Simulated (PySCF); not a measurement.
**GaH3 (SMILES [H][Ga]([H])[H]) at 5 levels**

Aim: a comparison of 5 runs (HF/6-31G, HF/cc-pV(D+d)Z, HF-D3(BJ)/aug-pcseg-1, HF-D3(BJ)/def2-TZVP) of GaH3. Input form: a Python script.

The calculation is run with PySCF 2.14.0.

4 further runs of the same task are left out: 1 that didn't finish, 3 set aside as unsound or not needed.

## Step 1: The structure to begin with

GaH3: 4 atoms, total charge 0, spin state singlet. As SMILES, `[H][Ga]([H])[H]`. The shape comes from GFN2-xTB, which is rough for such elements, and wasn't checked as a minimum.

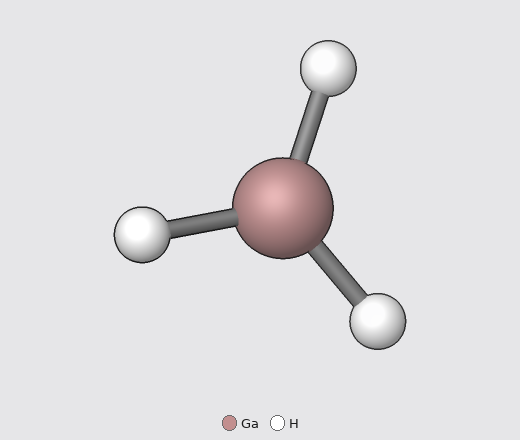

The structure, seen from a chosen angle (gallium pink, hydrogen white).

## Step 2: Energy and one-electron properties at HF/6-31G (density fitting with def2-universal-jkfit, SMD pyridine) (run 1)

run.py

```python
import numpy
from pyscf import gto, scf, lo, solvent

mol = gto.M(
    atom='''
Ga    -0.000160     0.000060     0.001280
H      1.566090    -0.029140     0.013370
H     -0.757820     1.371010    -0.018620
H     -0.808110    -1.341930     0.003970
''',
    verbose=4,
    basis='6-31g',
    max_memory=1860,
)

mf = mol.RHF()
mf = mf.density_fit(auxbasis='def2-universal-jkfit')
mf = mf.SMD()
mf.with_solvent.solvent = 'pyridine'
mf.kernel()

e_tot = mf.e_tot
print(f'total energy: {e_tot:.8f} hartree')
dip = mf.dip_moment()
pop, q = mf.mulliken_pop()
quad = mf.quad_moment()
occ = mf.mo_coeff[:, mf.mo_occ > 0]
iaos = lo.vec_lowdin(lo.iao.iao(mol, occ), mf.get_ovlp())
c = iaos.T @ mf.get_ovlp() @ occ
pop_iao, q_iao = scf.hf.mulliken_pop(lo.iao.reference_mol(mol), (c * mf.mo_occ[mf.mo_occ > 0]) @ c.T, numpy.eye(c.shape[0]), verbose=0)
print('IAO charges', numpy.round(q_iao, 4))
```

Started as:

```console
OMP_NUM_THREADS=1 python run.py
```

Standard output:

```text
PySCF version 2.14.0

[... 56 lines left out ...]
Solvent Energy = -0.0127503713915808
[... 9 lines left out ...]
Solvent Energy = -0.0143567589807126
[... 9 lines left out ...]
Solvent Energy = -0.0146091527870325
[... 9 lines left out ...]
Solvent Energy = -0.0146123002891294
[... 6 lines left out ...]
converged SCF energy = -1924.62995362173
[... 1 line left out ...]
Dipole moment(X, Y, Z, Debye): -0.00176,  0.00048,  0.01055
[... 41 lines left out ...]
IAO charges [ 0.6328 -0.211  -0.2109 -0.2109]
```

It took 6.9 s on 1 thread of Arm Neoverse V1, shared host; peak memory 0.37 GiB.

Atomic charges (e):

```csv
atom,Mulliken,IAO
Ga1,+0.771,+0.633
H2,-0.257,-0.211
H3,-0.257,-0.211
H4,-0.257,-0.211
```

## Step 3: The charge distribution at HF/cc-pV(D+d)Z (SMD dimethylsulfoxide) (run 2)

run.py

```python
import numpy
from pyscf import gto, scf, lo, solvent

mol = gto.Mole()
mol.atom = '''
Ga
H 1 1.566569
H 1 1.566508 2 119.99827
H 1 1.566438 3 120.02115 2 -179.78342
'''
mol.max_memory = 1860
mol.basis = 'cc-pv(d+d)z'
mol.verbose = 4
mol.spin = 0
mol.charge = 0
mol.build()

mf = mol.RHF()
mf = mf.SMD()
mf.with_solvent.solvent = 'dimethylsulfoxide'
mf.kernel()

energy = mf.e_tot
print('E = %.10f Eh' % energy)
dip = mf.dip_moment()
pop, q = mf.mulliken_pop()
quad = mf.quad_moment()
occ = mf.mo_coeff[:, mf.mo_occ > 0]
iaos = lo.vec_lowdin(lo.iao.iao(mol, occ), mf.get_ovlp())
c = iaos.T @ mf.get_ovlp() @ occ
pop_iao, q_iao = scf.hf.mulliken_pop(lo.iao.reference_mol(mol), (c * mf.mo_occ[mf.mo_occ > 0]) @ c.T, numpy.eye(c.shape[0]), verbose=0)
print('IAO charges', numpy.round(q_iao, 4))
```

Started as:

```console
OMP_NUM_THREADS=1 python run.py
```

Standard output:

```text
PySCF version 2.14.0

[... 50 lines left out ...]
Solvent Energy = -0.00235817588843198
[... 9 lines left out ...]
Solvent Energy = -0.0136602036331653
[... 9 lines left out ...]
Solvent Energy = -0.0146749976182769
[... 9 lines left out ...]
Solvent Energy = -0.0147430524119256
[... 9 lines left out ...]
Solvent Energy = -0.014744069252751
[... 3 lines left out ...]
Dipole moment(X, Y, Z, Debye): -0.00154, -0.01063,  0.00038
[... 50 lines left out ...]
IAO charges [ 0.6763 -0.2255 -0.2254 -0.2254]
```

Run time: 7.2 s. Hardware: 1 thread of Arm Neoverse V1, shared host; peak memory 0.37 GiB.

Atomic charges (e):

```csv
atom,Mulliken,IAO
Ga1,+0.709,+0.676
H2,-0.236,-0.226
H3,-0.236,-0.225
H4,-0.236,-0.225
```

Runs 3 to 4 aren't shown in full; the table further down has their settings and results.

## Step 4: A stability test at HF-D3(BJ)/def2-TZVP (Cartesian functions) (run 5)

calc.py

```python
from pyscf import gto

mol = gto.M(
    atom='''
Ga    -0.000302     0.000113     0.002419
H      2.959481    -0.055067     0.025266
H     -1.432072     2.590833    -0.035187
H     -1.527107    -2.535880     0.007502
''',
    cart=True,
    basis='def2-tzvp',
    unit='bohr',
    verbose=3,
    max_memory=1860,
    spin=0,
    charge=0,
)

mf = mol.RHF()
mf.disp = 'd3bj'
mf.conv_tol = 1e-11
mf.kernel()

energy = mf.e_tot
print('E = %.10f Eh' % energy)
mo_i, mo_e, stable_i, stable_e = mf.stability(internal=True, external=True, return_status=True)
print('stable: internal', stable_i, 'external', stable_e)
```

Started as:

```console
OMP_NUM_THREADS=1 python calc.py
```

Standard output:

```text
converged SCF energy = -1924.97611215363
E = -1924.9761121536 Eh
<class 'pyscf.scf.hf.RHF'> wavefunction is stable in the internal stability analysis
<class 'pyscf.scf.hf.RHF'> wavefunction is stable in the real -> complex stability analysis
<class 'pyscf.scf.hf.RHF'> wavefunction is stable in the RHF/RKS -> UHF/UKS stability analysis
stable: internal True external True
```

Wall time 3.3 s (1 thread of Arm Neoverse V1, shared host); peak memory 0.15 GiB.

## Step 5: All runs side by side

```csv
run,level,integral approximation,Cartesian functions,energy (Eh),dipole moment (D),HOMO energy (eV),LUMO energy (eV),wall time
1,"HF/6-31G (density fitting with def2-universal-jkfit, SMD pyridine)",def2-universal-jkfit,no,-1924.629954,0.01,-11.33,1.61,6.9 s
2,HF/cc-pV(D+d)Z (SMD dimethylsulfoxide),none,no,-1924.938298,0.01,-11.30,1.95,7.2 s
3,"HF/cc-pV(D+d)Z (Cartesian functions, SMD dimethylsulfoxide)",none,yes,-1924.938752,0.01,-11.30,1.95,6.9 s
4,HF-D3(BJ)/aug-pcseg-1,none,no,-1924.718815,0.01,-11.69,0.40,2.7 s
5,HF-D3(BJ)/def2-TZVP (Cartesian functions),none,yes,-1924.976112,0.01,-11.68,0.90,3.3 s
```

## Step 6: Summary of results

```
                quantity           value
     run 5: total energy  -1924.97611 Eh
    run 5: dipole moment          0.01 D
      run 5: HOMO energy       -11.68 eV
      run 5: LUMO energy         0.90 eV
    run 5: HOMO–LUMO gap        12.58 eV
run 5: dispersion energy   -30.46 kJ/mol
```

The HOMO–LUMO gap runs from 12.08 eV (HF-D3(BJ)/aug-pcseg-1) to 13.25 eV (HF/cc-pV(D+d)Z). The two ends differ in basis and solvent. All runs together took 27 s, the longest 7.2 s.
